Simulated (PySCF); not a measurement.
## Electronic structure of C4H9NO2Si in real space

```yaml
atoms:
  - { symbol: O, position_ang: [0.7117, -0.3455, -1.7406] }
  - { symbol: C, position_ang: [-0.1990, 0.0104, -1.0467] }
  - { symbol: N, position_ang: [-1.4581, 0.1974, -1.3845] }
  - { symbol: C, position_ang: [-2.3893, 0.2688, -0.1819] }
  - { symbol: C, position_ang: [-1.4451, 0.4182, 1.0331] }
  - { symbol: C, position_ang: [-0.0405, 0.4195, 0.4602] }
  - { symbol: O, position_ang: [0.8600, -0.3887, 1.1688] }
  - { symbol: Si, position_ang: [2.1989, -1.0686, 0.4162] }
  - { symbol: H, position_ang: [-1.7379, 0.2384, -2.3177] }
  - { symbol: H, position_ang: [-3.0330, 1.1375, -0.3499] }
  - { symbol: H, position_ang: [-2.9380, -0.6647, -0.1828] }
  - { symbol: H, position_ang: [-1.5347, -0.5376, 1.5966] }
  - { symbol: H, position_ang: [-1.7403, 1.2099, 1.7122] }
  - { symbol: H, position_ang: [0.3801, 1.4535, 0.3935] }
  - { symbol: H, position_ang: [2.7773, -0.0137, -0.4554] }
  - { symbol: H, position_ang: [2.9803, -1.3444, 1.6225] }
  - { symbol: H, position_ang: [2.0504, -2.2867, -0.4085] }
```

Geometry: GFN2-xTB, MD frame at 250 fs, 300 K.

Theory: PBE0/pcSseg-1, SCF density, gas phase, non-relativistic (PySCF).

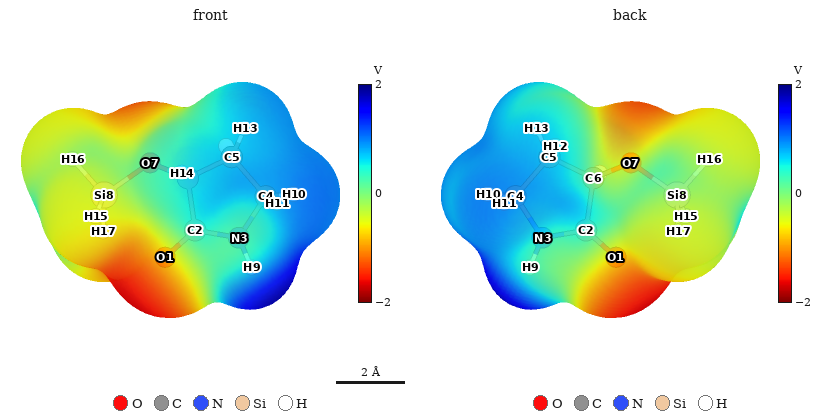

Figure 1. The molecular electrostatic potential painted on the density surface at 0.001 e/bohr³, seen from the front and from behind; the colour scale runs from red (negative) to blue (positive).

**Describe the electrostatic potential map.**

The most negative region (about −1.7 V, or −39 kcal/mol for a unit charge) lies over O1, the most positive (about +1.8 V, or +42 kcal/mol for a unit charge) over H9. O1 is a likely acceptor of a hydrogen bond.

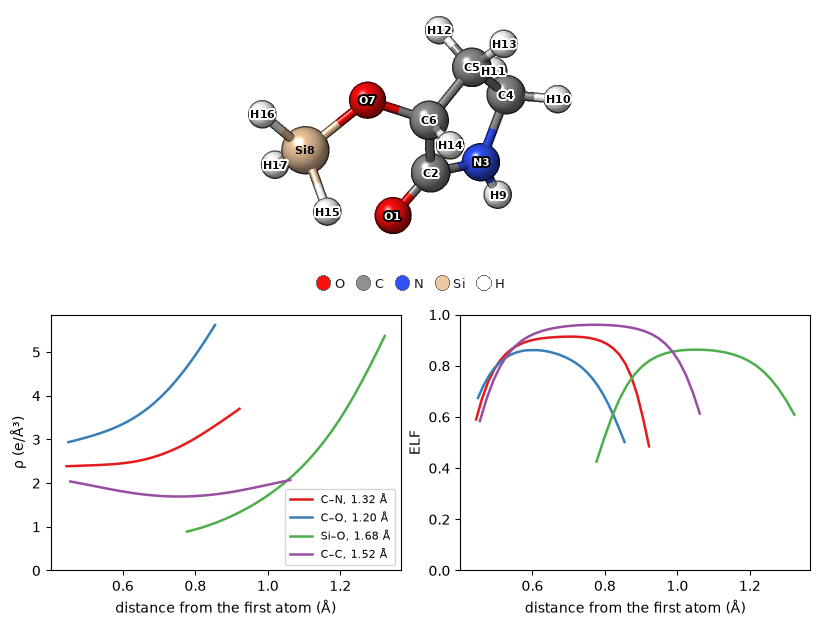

Figure 2. Electron density and ELF along straight lines between neighbouring atoms. The curves leave out the atomic cores. The structure is drawn too.

**What can be read from the curves?**

C–N (1.32 Å): ρ at the midpoint is about 2.5 e/Å³; the ELF peaks at about 0.90 between the atoms; localised, covalent bonding.
C–O (1.20 Å): ρ is about 3.4 e/Å³ halfway; the ELF peaks at about 0.85 between the atoms: a multiple bond.
Si–O (1.68 Å): ρ is about 1 e/Å³ halfway; the ELF peaks at about 0.85 between the atoms: a shared but strongly polarised pair.
C–C (1.52 Å): the density is about 1.7 e/Å³ at the midpoint; the ELF peaks at about 0.95 between the atoms, as expected for a covalent bond.

Timing: the PBE0/pcSseg-1 NMR shielding run behind this (17 atoms in its input) took 19 s of wall time on one thread of AMD EPYC 9R45, with a peak memory of 0.85 GiB. The host was shared with other jobs, which can slow a run.
